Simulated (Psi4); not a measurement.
**BNH$_{2}$O: field calculation**

The run: field calculation of BNH$_{2}$O, SMILES BN=O. Method and program: mPW1B95/cc-pV(D+d)Z, RKS, dispersion D3(BJ)+ATM, in an applied electric field (Psi4 1.11).

The geometry comes from this level: GFN2-xTB.

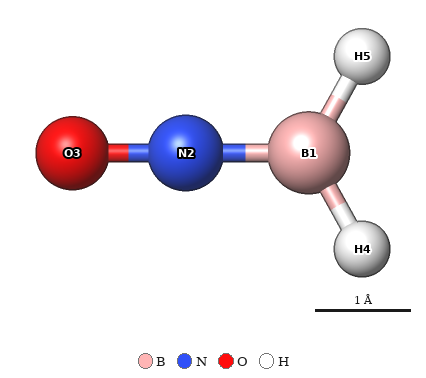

**Figure 1.** The input geometry (ball-and-stick view, seen on its broad side; atoms are numbered from 1 in the order of the input). Bond lengths as drawn: B–H 1.17 Å, B–N 1.29 Å and N–O 1.19 Å.

The input (bh2no.in):
```
memory 1600 mb

molecule {
  0 1
  B     -0.303260     0.384710    -0.206480
  N      0.435210    -0.552070     0.296940
  O      1.113730    -1.415380     0.760240
  H     -1.158940     0.091910    -0.941520
  H     -0.086740     1.490830     0.090820
  symmetry c1
  no_reorient
  no_com
}

set {
  basis cc-pV(D+d)Z
  perturb_h true
  perturb_with dipole
  perturb_dipole [0.02, 0.0, 0.0]
}

energy('mpw1b95-d3bjatm')
```

Launched with:
```bash
psi4 bh2no.in bh2no.out -n 1
```

Output:
```
Psi4 1.11 release

   => Loading Basis Set <=

    Name: CC-PV(D+D)Z
    Role: ORBITAL
    Keyword: BASIS

   => MPW1B95-D3(BJ)ATM: Empirical Dispersion <=

        s6 =       1.000000
        s8 =       1.050800
        a1 =       0.195500
        a2 =       6.417700
        s9 =       1.000000

         ---------------------------------------------------------
                                   SCF
                              RKS Reference
                        1 Threads,   1525 MiB Core
         ---------------------------------------------------------

  ==> Geometry <==

    Molecular point group: c1
    Full point group: C1

    Geometry (in Angstrom), charge = 0, multiplicity = 1:

       Center              X                  Y                   Z               Mass
    ------------   -----------------  -----------------  -----------------  -----------------
         B           -0.303260000000     0.384710000000    -0.206480000000    11.009305360000
         N            0.435210000000    -0.552070000000     0.296940000000    14.003074004430
         O            1.113730000000    -1.415380000000     0.760240000000    15.994914619570
         H           -1.158940000000     0.091910000000    -0.941520000000     1.007825032230
         H           -0.086740000000     1.490830000000     0.090820000000     1.007825032230

  Running in c1 symmetry.

  Rotational constants: A =      8.01794  B =      0.22536  C =      0.21920 [cm^-1]
  Rotational constants: A = 240371.67088  B =   6756.20695  C =   6571.50007 [MHz]
  Nuclear repulsion =   58.960283680068770

  Charge       = 0
  Multiplicity = 1
  Electrons    = 22
  Nalpha       = 11
  Nbeta        = 11

  ==> Algorithm <==

  SCF Algorithm Type is DF.
  DIIS enabled.
  MOM disabled.
  Fractional occupation disabled.
  Guess Type is SAD.
  Energy threshold   = 1.00e-06
  Density threshold  = 1.00e-06
  Integral threshold = 1.00e-12

  ==> Primary Basis <==

  Basis Set: CC-PV(D+D)Z
    Blend: CC-PV(D+D)Z
    Number of shells: 24
    Number of basis functions: 52
    Number of Cartesian functions: 55
    Spherical Harmonics?: true
    Max angular momentum: 2

  ==> DFT Potential <==

   => LibXC <=

    Version 7.1.2

   => Composite Functional: MPW1B95-D3BJATM <=

    mPW1B95-d3bjatm Hyb-GGA Exchange-Correlation Functional

    Deriv               =              1
    GGA                 =           TRUE
    Meta                =           TRUE

    Exchange Hybrid     =           TRUE
    MP2 Hybrid          =          FALSE

   => Exchange Functionals <=

    0.6900   mPW91 of Adamo & Barone

   => Exact (HF) Exchange <=

    0.3100               HF

   => Correlation Functionals <=

    1.0000   Becke correlation 95

   => LibXC Density Thresholds  <==

    XC_HYB_MGGA_XC_MPW1B95:  1.00E-14

   => Molecular Quadrature <=

    Radial Scheme          =       TREUTLER
    Pruning Scheme         =           NONE
    Nuclear Scheme         =       TREUTLER

    Blocking Scheme        =         OCTREE
    BS radius alpha        =              1
    Pruning alpha          =              1
    Radial Points          =             75
    Spherical Points       =            302
    Total Points           =         108788
    Total Blocks           =            865
    Max Points             =            256
    Max Functions          =             52
    Weights Tolerance      =       1.00E-15

   => Loading Basis Set <=

    Name: (CC-PV(D+D)Z AUX)
    Role: JKFIT
    Keyword: DF_BASIS_SCF

  ==> Integral Setup <==

  DFHelper Memory: AOs need 0.006 GiB; user supplied 0.749 GiB.
  SCF_SUBTYPE=INCORE selected. In-core MEM_DF algorithm will be used.
  Using in-core AOs.

  ==> MemDFJK: Density-Fitted J/K Matrices <==

    J tasked:                   Yes
    K tasked:                   Yes
    wK tasked:                   No
    Memory [MiB]:               766
    Algorithm:                 Core
    Schwarz Cutoff:           1E-12
    Mask sparsity (%):       0.0000
    Fitting Condition:        1E-10

   => Auxiliary Basis Set <=

  Basis Set: (CC-PV(D+D)Z AUX)
    Blend: CC-PVDZ-JKFIT
    Number of shells: 90
    Number of basis functions: 256
    Number of Cartesian functions: 293
    Spherical Harmonics?: true
    Max angular momentum: 3

  Cached 100.0% of DFT collocation blocks in 0.369 [GiB].

  Perturbing V by 0.020000 mu(x).
  Minimum eigenvalue in the overlap matrix is 8.3430925741E-03.
  Reciprocal condition number of the overlap matrix is 2.0101072089E-03.
    Using symmetric orthogonalization.

  ==> Pre-Iterations <==

  SCF Guess: Superposition of Atomic Densities via on-the-fly atomic UHF (no occupation information).

   -------------------------
    Irrep   Nso     Nmo
   -------------------------
     A         52      52
   -------------------------
    Total      52      52
   -------------------------

  ==> Iterations <==

                           Total Energy        Delta E     RMS |[F,P]|

   @DF-RKS iter SAD:  -155.40267146569386   -1.55403e+02   0.00000e+00
   @DF-RKS iter   1:  -155.82727619651067   -4.24605e-01   6.43438e-03 ADIIS/DIIS
   @DF-RKS iter   2:  -155.86797763601643   -4.07014e-02   3.86248e-03 ADIIS/DIIS
   @DF-RKS iter   3:  -155.88671601289261   -1.87384e-02   2.22087e-03 ADIIS/DIIS
   @DF-RKS iter   4:  -155.89199476036231   -5.27875e-03   2.58790e-04 ADIIS/DIIS
   @DF-RKS iter   5:  -155.89207506727439   -8.03069e-05   3.04435e-05 DIIS
   @DF-RKS iter   6:  -155.89207618875872   -1.12148e-06   2.57599e-05 DIIS
   @DF-RKS iter   7:  -155.89207711366635   -9.24908e-07   2.60892e-06 DIIS
   @DF-RKS iter   8:  -155.89207714724174   -3.35754e-08   8.87772e-07 DIIS
  Energy and wave function converged.

  ==> Post-Iterations <==

   Electrons on quadrature grid:
      Ntotal   =   22.0000015385 ; deviation = 1.538e-06

    Orbital Energies [Eh]
    ---------------------

    Doubly Occupied:

       1A    -19.451215     2A    -14.653061     3A     -6.864362
       4A     -1.257667     5A     -0.841432     6A     -0.609763
       7A     -0.540758     8A     -0.533758     9A     -0.462315
      10A     -0.382000    11A     -0.277591

    Virtual:

      12A     -0.107476    13A      0.033069    14A      0.132147
      15A      0.180462    16A      0.236092    17A      0.237681
      18A      0.282607    19A      0.326129    20A      0.356609
      21A      0.595464    22A      0.625074    23A      0.645649
      24A      0.652751    25A      0.769855    26A      0.780268
      27A      0.862926    28A      0.903206    29A      1.011009
      30A      1.017944    31A      1.022718    32A      1.039442
      33A      1.204596    34A      1.241458    35A      1.428263
      36A      1.535465    37A      1.540186    38A      1.599616
      39A      1.701115    40A      1.909778    41A      1.939121
      42A      2.043418    43A      2.101987    44A      2.199726
      45A      2.435263    46A      2.478996    47A      2.593156
      48A      2.625742    49A      3.033320    50A      3.139501
      51A      3.195270    52A      3.611277

    Final Occupation by Irrep:
              A
    DOCC [    11 ]
    NA   [    11 ]
    NB   [    11 ]

  @DF-RKS Final Energy:  -155.89207714724174

   => Energetics <=

    Nuclear Repulsion Energy =             58.9602836800687697
    One-Electron Energy =                -327.6713589953903352
    Two-Electron Energy =                 127.0103920975045213
    DFT Exchange-Correlation Energy =     -14.1904236542035935
    Empirical Dispersion Energy =          -0.0009702752210787
    VV10 Nonlocal Energy =                  0.0000000000000000
    Total Energy =                       -155.8920771472417357

Computation Completed

Properties will be evaluated at   0.000000,   0.000000,   0.000000 [a0]

Properties computed using the SCF density matrix

 Multipole Moments:

 ------------------------------------------------------------------------------------
     Multipole            Electronic (a.u.)      Nuclear  (a.u.)        Total (a.u.)
 ------------------------------------------------------------------------------------

 L = 1.  Multiply by 2.5417464519 to convert [e a0] to [Debye]
 Dipole X            :        -17.9815995           17.3747656           -0.6068339
 Dipole Y            :         22.4423664          -22.0743444            0.3680219
 Dipole Z            :        -12.1041489           11.8625668           -0.2415821
 Magnitude           :                                                    0.7496996

 ------------------------------------------------------------------------------------

	total time  =          4 seconds =       0.07 minutes

    Psi4 run time: 0:00:04.22
```

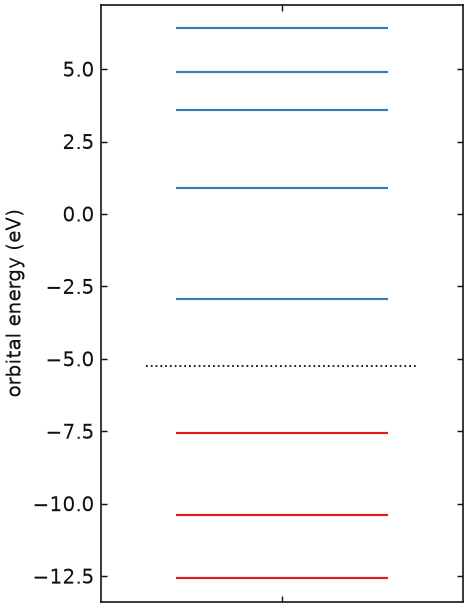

**Figure 2.** Orbital energies near the frontier; the dotted line parts filled from empty levels, and levels within 0.02 eV of each other stand side by side. Highest filled −7.55 eV, lowest empty −2.92 eV, 4.63 eV apart.

Results in brief:

| quantity | value |
| --- | --- |
| outcome | converged |
| total energy | −155.892077 hartree |
| dispersion energy | −0.000970 hartree |
| basis functions | 52 |
| HOMO | −7.55 eV |
| LUMO | −2.92 eV |
| dipole moment | 1.91 D |
| hardware | 1 thread of INTEL XEON PLATINUM @ 2.10GHz (Emerald Rapids), 24 GiB of memory available, shared host |
| wall time | 5.4 s |
| peak memory | 0.62 GiB |
